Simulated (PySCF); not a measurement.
# Si3H8O: NMR shifts and electronic excitations at several levels of theory, part 2 of 2

PySCF 2.14.0. Atoms count from 0. Earlier steps stand in the parts before.

### Step 9. Nuclear shieldings: PBE0/aug-cc-pVDZ

The job: settings as JSON, then the geometry in Å.

```
{"job": {"kind": "nmr", "xc": "PBE0", "basis": "aug-cc-pVDZ", "pop": true}, "charge": 0, "multiplicity": 1}
Si     2.470643     0.404932     0.105056
O      0.827537     0.191854     0.103269
Si    -0.451027    -0.871048     0.105487
Si    -2.407332     0.375309    -0.214068
H      2.950578     0.651380    -1.286829
H      3.155637    -0.807267     0.651053
H      2.801451     1.583733     0.955116
H     -0.288620    -1.885104    -0.985138
H     -0.502893    -1.609510     1.406958
H     -3.594871    -0.535838    -0.229055
H     -2.346688     1.108638    -1.515831
H     -2.574866     1.364671     0.894613
```

With the program's defaults for keys left out, this is: GIAO PBE0/aug-cc-pVDZ NMR shielding, non-relativistic, gas phase.

Log:

```text
coarse grid: 10920 points
cycle   1  E = -947.9989021991  dE = -2.026e-02  |g| = 7.017e-01  |ddm| = 7.269e+00
cycle   2  E = -947.7550476678  dE =  2.439e-01  |g| = 1.299e+00  |ddm| = 2.848e+00
cycle   3  E = -948.0908988668  dE = -3.359e-01  |g| = 5.771e-02  |ddm| = 1.864e+00
cycle   4  E = -948.0917736666  dE = -8.748e-04  |g| = 1.895e-02  |ddm| = 2.738e-01
cycle   5  E = -948.0919153924  dE = -1.417e-04  |g| = 2.216e-03  |ddm| = 6.996e-02
cycle   6  E = -948.0919171519  dE = -1.760e-06  |g| = 6.360e-04  |ddm| = 8.459e-03
final grid: 89968 points
cycle   7  E = -948.1066493894  dE = -2.864e-06  |g| = 4.390e-03  |ddm| = 8.095e-02
cycle   8  E = -948.1066427537  dE =  6.636e-06  |g| = 7.355e-03  |ddm| = 1.714e-02
cycle   9  E = -948.1066528830  dE = -1.013e-05  |g| = 2.649e-04  |ddm| = 1.074e-02
cycle  10  E = -948.1066529049  dE = -2.192e-08  |g| = 2.646e-05  |ddm| = 8.446e-04
cycle  11  E = -948.1066529051  dE = -2.344e-10  |g| = 7.353e-06  |ddm| = 1.300e-04
converged SCF energy = -948.1066529051

GIAO shielding tensors (ppm)
atom      isotropic    diamagn.    paramagn.     s11        s22        s33       span
  0 Si     445.597     887.190    -441.593    399.853    406.092    530.846    130.993
  1 O      346.502     398.745     -52.243    288.569    363.989    386.949     98.381
  2 Si     431.284     887.901    -456.617    357.655    412.280    523.916    166.261
  3 Si     519.000     893.775    -374.775    512.665    516.500    527.835     15.170
  4 H       26.207      28.188      -1.980     22.798     24.618     31.204      8.406
  5 H       26.199      27.416      -1.217     22.862     24.685     31.050      8.188
  6 H       26.250      28.066      -1.816     22.828     24.677     31.246      8.418
  7 H       25.725      29.186      -3.461     22.053     24.970     30.152      8.099
  8 H       25.718      28.956      -3.238     22.055     24.917     30.184      8.129
  9 H       27.926      29.410      -1.484     25.220     25.277     33.281      8.060
 10 H       27.694      31.127      -3.433     24.896     25.712     32.474      7.578
 11 H       27.688      31.152      -3.465     24.900     25.675     32.487      7.587
```

Run time: 23 s. Hardware: 1 thread of Arm Neoverse N1, shared host; peak memory 0.82 GiB.

This run: δ Si2 -14.6, Si0 -28.9, Si3 -102.3, O1 -10.6, H7 5.67, H4 5.18 ppm (means over like atoms).

### Step 10. Nuclear shieldings: PBE0/IGLO-III

Same as in step 9 but for these lines:

```diff
@@ -1,2 +1,2 @@
-{"job": {"kind": "nmr", "xc": "PBE0", "basis": "aug-cc-pVDZ", "pop": true}, "charge": 0, "multiplicity": 1}
+{"job": {"kind": "nmr", "xc": "PBE0", "basis": "IGLO-III", "pop": true}, "charge": 0, "multiplicity": 1}
 Si     2.470643     0.404932     0.105056
```

Method: GIAO PBE0/IGLO-III NMR shielding, non-relativistic, gas phase.

Log:

```text
coarse grid: 10920 points
cycle   1  E = -948.0679472255  dE = -1.245e-01  |g| = 7.779e-01  |ddm| = 2.361e+00
cycle   2  E = -947.8144354951  dE =  2.535e-01  |g| = 1.377e+00  |ddm| = 8.887e-01
cycle   3  E = -948.1653800121  dE = -3.509e-01  |g| = 9.466e-02  |ddm| = 6.552e-01
cycle   4  E = -948.1670488453  dE = -1.669e-03  |g| = 2.303e-02  |ddm| = 7.171e-02
cycle   5  E = -948.1671433522  dE = -9.451e-05  |g| = 3.415e-03  |ddm| = 2.025e-02
cycle   6  E = -948.1671464232  dE = -3.071e-06  |g| = 9.194e-04  |ddm| = 3.802e-03
final grid: 89968 points
cycle   7  E = -948.1808559982  dE = -5.311e-05  |g| = 5.289e-03  |ddm| = 1.646e-02
cycle   8  E = -948.1808492632  dE =  6.735e-06  |g| = 7.865e-03  |ddm| = 4.836e-03
cycle   9  E = -948.1808596325  dE = -1.037e-05  |g| = 8.262e-04  |ddm| = 3.269e-03
cycle  10  E = -948.1808597392  dE = -1.066e-07  |g| = 1.374e-04  |ddm| = 3.866e-04
cycle  11  E = -948.1808597424  dE = -3.282e-09  |g| = 3.582e-05  |ddm| = 1.240e-04
cycle  12  E = -948.1808597428  dE = -3.349e-10  |g| = 2.282e-06  |ddm| = 3.031e-05
converged SCF energy = -948.1808597428

GIAO shielding tensors (ppm)
atom      isotropic    diamagn.    paramagn.     s11        s22        s33       span
  0 Si     385.809     891.239    -505.430    341.622    349.699    466.105    124.482
  1 O      330.103     388.509     -58.406    276.775    344.495    369.039     92.264
  2 Si     370.094     890.721    -520.627    293.357    353.322    463.602    170.245
  3 Si     454.691     887.956    -433.265    450.841    453.883    459.351      8.510
  4 H       26.214      29.196      -2.982     23.160     24.583     30.901      7.741
  5 H       26.184      29.007      -2.823     23.192     24.615     30.744      7.552
  6 H       26.264      29.276      -3.013     23.186     24.649     30.955      7.769
  7 H       25.688      29.632      -3.944     22.297     24.984     29.783      7.486
  8 H       25.695      29.570      -3.874     22.338     24.943     29.805      7.466
  9 H       27.860      28.414      -0.554     25.276     25.409     32.897      7.621
 10 H       27.664      28.864      -1.200     25.051     25.807     32.134      7.083
 11 H       27.658      28.828      -1.170     25.062     25.773     32.138      7.075
```

Run time: 33 s. Hardware: 1 thread of Arm Neoverse N1, shared host; peak memory 0.94 GiB.

This run: δ Si2 -24.7, Si0 -40.5, Si3 -109.3, O1 -2.9, H7 5.68, H4 5.15 ppm (means over like atoms).

### Step 11. Shielding tensors: PBE0/pcSseg-0

Same as in step 10 but for these lines:

```diff
@@ -1,2 +1,2 @@
-{"job": {"kind": "nmr", "xc": "PBE0", "basis": "IGLO-III", "pop": true}, "charge": 0, "multiplicity": 1}
+{"job": {"kind": "nmr", "xc": "PBE0", "basis": "pcSseg-0", "pop": true}, "charge": 0, "multiplicity": 1}
 Si     2.470643     0.404932     0.105056
```

Level: GIAO PBE0/pcSseg-0 NMR shielding, non-relativistic, gas phase.

Log:

```text
coarse grid: 10920 points
cycle   1  E = -946.6773509913  dE = -6.891e-02  |g| = 7.264e-01  |ddm| = 3.161e+00
cycle   2  E = -946.4455633983  dE =  2.318e-01  |g| = 1.297e+00  |ddm| = 2.267e+00
cycle   3  E = -946.7735523942  dE = -3.280e-01  |g| = 8.333e-02  |ddm| = 1.713e+00
cycle   4  E = -946.7754313462  dE = -1.879e-03  |g| = 2.271e-02  |ddm| = 1.763e-01
cycle   5  E = -946.7756074119  dE = -1.761e-04  |g| = 1.494e-03  |ddm| = 4.038e-02
cycle   6  E = -946.7756081439  dE = -7.319e-07  |g| = 4.580e-04  |ddm| = 3.374e-03
final grid: 89968 points
cycle   7  E = -946.8654024170  dE = -6.954e-06  |g| = 1.927e-03  |ddm| = 9.918e-03
cycle   8  E = -946.8654014085  dE =  1.009e-06  |g| = 3.046e-03  |ddm| = 4.915e-03
cycle   9  E = -946.8654030955  dE = -1.687e-06  |g| = 1.260e-04  |ddm| = 3.143e-03
cycle  10  E = -946.8654030993  dE = -3.845e-09  |g| = 2.710e-05  |ddm| = 2.060e-04
cycle  11  E = -946.8654030996  dE = -2.383e-10  |g| = 3.948e-06  |ddm| = 5.202e-05
converged SCF energy = -946.8654030996

GIAO shielding tensors (ppm)
atom      isotropic    diamagn.    paramagn.     s11        s22        s33       span
  0 Si     410.818     877.272    -466.454    354.844    358.527    519.083    164.239
  1 O      405.847     405.875      -0.028    236.080    476.733    504.729    268.648
  2 Si     402.517     878.007    -475.490    309.633    372.795    525.123    215.490
  3 Si     512.398     880.646    -368.248    501.263    509.915    526.018     24.755
  4 H       27.471      28.592      -1.121     23.171     26.045     33.198     10.027
  5 H       27.620      28.453      -0.832     23.683     26.116     33.062      9.378
  6 H       27.430      28.653      -1.223     23.140     25.897     33.252     10.111
  7 H       27.158      29.178      -2.020     22.787     26.158     32.530      9.744
  8 H       27.123      29.155      -2.033     22.788     26.057     32.523      9.735
  9 H       29.674      29.203       0.471     26.238     27.066     35.717      9.479
 10 H       29.408      29.309       0.099     26.008     27.669     34.547      8.538
 11 H       29.384      29.299       0.085     25.994     27.589     34.568      8.574
```

Run time: 5.9 s. Hardware: 1 thread of Arm Neoverse N1, shared host; peak memory 0.4 GiB.

Key values: δ Si2 -54.0, Si0 -62.3, Si3 -163.9, O1 -68.0, H7 5.69, H4 5.32 ppm (means over like atoms).

### Step 12. Excited states and response: HF/def2-SVPD

Same as in step 11 but for these lines:

```diff
@@ -1,2 +1,2 @@
-{"job": {"kind": "nmr", "xc": "PBE0", "basis": "pcSseg-0", "pop": true}, "charge": 0, "multiplicity": 1}
+{"job": {"kind": "uv", "xc": "HF", "basis": "def2-SVPD", "ip": true}, "charge": 0, "multiplicity": 1}
 Si     2.470643     0.404932     0.105056
```

Method: TDDFT HF/def2-SVPD, vertical, gas phase, core orbitals frozen in the response.

Log:

```text
final grid: 89968 points
cycle   1  E = -945.9756228630  dE = -2.833e-01  |g| = 5.559e-01  |ddm| = 3.406e+00
cycle   2  E = -946.0415615182  dE = -6.594e-02  |g| = 3.418e-01  |ddm| = 1.138e+00
cycle   3  E = -946.0652395393  dE = -2.368e-02  |g| = 6.458e-02  |ddm| = 3.674e-01
cycle   4  E = -946.0669093511  dE = -1.670e-03  |g| = 8.431e-03  |ddm| = 2.368e-01
cycle   5  E = -946.0669581659  dE = -4.881e-05  |g| = 1.873e-03  |ddm| = 4.588e-02
cycle   6  E = -946.0669614158  dE = -3.250e-06  |g| = 4.157e-04  |ddm| = 1.052e-02
cycle   7  E = -946.0669615552  dE = -1.394e-07  |g| = 9.849e-05  |ddm| = 2.182e-03
cycle   8  E = -946.0669615619  dE = -6.754e-09  |g| = 2.302e-05  |ddm| = 5.051e-04
cycle   9  E = -946.0669615624  dE = -4.814e-10  |g| = 5.064e-06  |ddm| = 1.343e-04
converged SCF energy = -946.0669615624

Static polarisability (au): isotropic 81.536, principal 74.078 77.946 92.583

Singlet excitations
state   eV       nm        f      main configurations
  1   7.3230    169.3   0.02635   H->L 0.28, H->L+1 0.22, H->L+2 0.17
  2   8.0146    154.7   0.05169   H->L+4 0.78
  3   8.5320    145.3   0.00572   H-1->L 0.23, H-1->L+2 0.16, H->L 0.12
  4   8.5377    145.2   0.00878   H->L 0.23, H->L+1 0.17, H->L+3 0.14
  5   8.8444    140.2   0.72247   H->L+3 0.30, H->L+1 0.22, H->L+2 0.17
  6   9.0149    137.5   0.00453   H-2->L+2 0.29, H-2->L 0.27, H-2->L+1 0.08
  7   9.1650    135.3   0.12113   H->L+5 0.41, H->L+8 0.16, H->L+1 0.14
  8   9.2224    134.4   0.00081   H-3->L+2 0.12, H-3->L 0.11, H-5->L+2 0.08
  9   9.6077    129.0   0.07251   H->L+9 0.31, H->L+6 0.17, H->L+10 0.11
 10   9.7643    127.0   0.09034   H-1->L 0.22, H-1->L+5 0.08, H-1->L+1 0.08

Triplet excitations (Tamm-Dancoff, eV): 6.2338 6.6257 7.5917 7.8581
Vertical ionisation energy (delta-SCF) = 9.6249 eV
```

It took 12 s on 1 thread of Arm Neoverse N1, shared host; peak memory 0.64 GiB.

Frontier orbitals and where they lie:

| orbital | eV | atoms |
| --- | --- | --- |
| HOMO−3 | -12.94 | Si3 24 %, H11 14 %, H10 14 % |
| HOMO−2 | -12.75 | Si0 34 %, H5 27 %, O1 15 % |
| HOMO−1 | -12.15 | O1 24 %, Si2 17 %, Si0 14 % |
| HOMO | -10.81 | Si3 32 %, Si2 30 %, O1 10 % |
| LUMO | 2.30 | Si0 36 %, Si2 23 %, Si3 10 % |
| LUMO+1 | 2.49 | Si3 52 %, Si2 11 %, H11 8 % |
| LUMO+2 | 2.60 | Si0 36 %, Si3 12 %, H5 10 % |

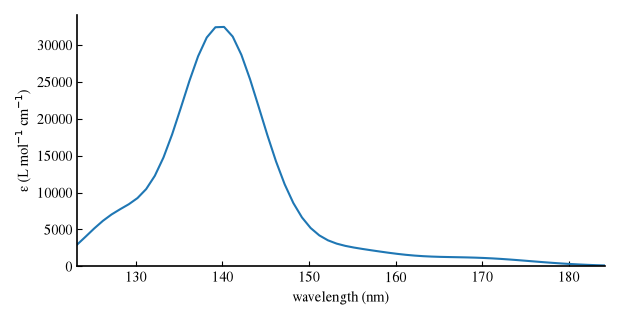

Absorption spectrum: each of the 10 states is a Gaussian band of 0.4 eV half-width at 1/e. Beyond the last state computed it falls off for lack of states.

Ground-state properties from the same run:

| property | computed |
| --- | --- |
| dipole moment (D) | 0.43 |
| polarisability (Å³) | 12.08 |
| HOMO–LUMO gap (eV) | 13.10 |
| −ε(HOMO) (eV) | 10.81 |

### Step 13. Comparing the runs: NMR shifts

Shifts (ppm), means over like atoms, with basis size and wall time:

| run | H7 | H4 | H9 | Si2 | Si0 | Si3 | O1 | functions | time |
| --- | --- | --- | --- | --- | --- | --- | --- | --- | --- |
| PBE0/6-31G* | 5.70 | 5.25 | 3.59 | 4.4 | -7.9 | -71.1 | -19.7 | 84 | 9.1 s |
| PBE0/6-311+G(2d,p) | 5.77 | 5.27 | 3.75 | -22.3 | -36.6 | -107.4 | -6.3 | 180 | 22 s |
| PBE0/def2-SVP | 5.46 | 4.92 | 3.49 | -28.1 | -41.2 | -100.5 | -4.1 | 108 | 10 s |
| PBE0/def2-TZVP | 5.78 | 5.27 | 3.75 | -24.6 | -39.1 | -111.2 | 3.5 | 190 | 25 s |
| PBE0/cc-pVDZ | 5.48 | 4.99 | 3.48 | -16.7 | -30.0 | -88.6 | -8.2 | 108 | 11 s |
| PBE0/cc-pVTZ | 5.58 | 5.06 | 3.53 | -20.8 | -30.9 | -107.1 | -3.9 | 244 | 38 s |
| PBE0/aug-cc-pVDZ | 5.67 | 5.18 | 3.63 | -14.6 | -28.9 | -102.3 | -10.6 | 176 | 23 s |
| PBE0/IGLO-III | 5.68 | 5.15 | 3.65 | -24.7 | -40.5 | -109.3 | -2.9 | 247 | 33 s |
| PBE0/pcSseg-0 | 5.69 | 5.32 | 3.34 | -54.0 | -62.3 | -163.9 | -68.0 | 64 | 5.9 s |

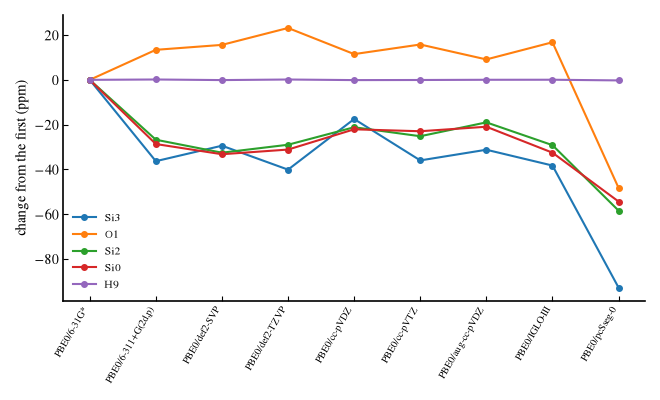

How five of the tabulated atoms move from run to run.

### Step 14. Summary of results

This closing draws on all 2 parts.

```
                                                            quantity                        value
                                                         point group                           C1
                                rotational constants (main isotopes)         9.63, 1.22, 1.13 GHz
¹H shifts against TMS (PBE0/6-31G*, means over atoms taken as alike)         5.70, 5.25, 3.59 ppm
                               ²⁹Si shifts against TMS (PBE0/6-31G*)         4.4, -7.9, -71.1 ppm
                                ¹⁷O shifts against H2O (PBE0/6-31G*)                    -19.7 ppm
                                       lowest singlet (HF/def2-SVPD)  7.32 eV (169 nm), f = 0.026
                            brightest single state of those computed  state 5, 8.84 eV, f = 0.722
                                                      lowest triplet                      6.23 eV
                                   vertical ionisation energy (ΔSCF)                      9.62 eV
                                           range of the shift of Si3          -163.9 to -71.1 ppm
```

Single values in the summary come from the first run of each kind that ended normally (PBE0/6-31G*; HF/def2-SVPD), which need not be the best level. Over 12 steps the energy fell by 0.350 eV; of the close pairs, Si2–Si3 changed most, 2.264 to 2.342 Å. At PBE0/6-31G*: The widest tensor belongs to Si2: span 158 ppm, with a paramagnetic part of -467 ppm. The lowest singlet, at 7.32 eV, is HOMO→LUMO 0.28, HOMO→LUMO+1 0.22 and is weak; of the 10 states computed, the strongest absorption comes from state 5 at 8.84 eV. The lowest triplet lies 1.09 eV below the lowest singlet (triplets in Tamm-Dancoff, singlets in full TDDFT). At HF/def2-SVPD, the highest states lie near or above the ionisation energy, where they hang on the basis. The orbital energy would give 10.81 eV for ionisation, ΔSCF gives 9.62 eV. Across the 9 runs the shift of Si3 moves most, between -163.9 (PBE0/pcSseg-0) and -71.1 ppm (PBE0/6-31G*). Most of that comes from the computed reference, not from the atom's own shielding.
